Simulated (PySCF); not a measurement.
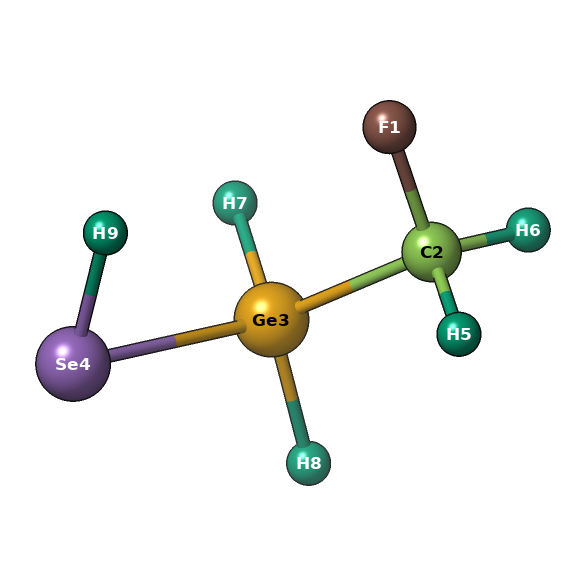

The computed structure is the end point of a PBE0-D3(BJ)/def2-SVP optimisation. No frequency run is at hand to confirm it as a minimum. Level of theory: delta-SCF UKS SCAN, def2-TZVP on the ionised atom, pcseg-1 elsewhere, spin-free X2C (PySCF 2.14.0).

Give the core-electron binding energies (to vacuum) of F1 1s, C2 1s.

```
atom  level  binding energy (eV)
  F1     1s                693.4
  C2     1s                293.2
```

Timing: the PySCF run behind this (9 atoms in its input) needed 10 s (wall time) on one thread of Arm Neoverse V1, with a peak memory of 0.54 GiB. The host was shared with other jobs, which can slow a run.
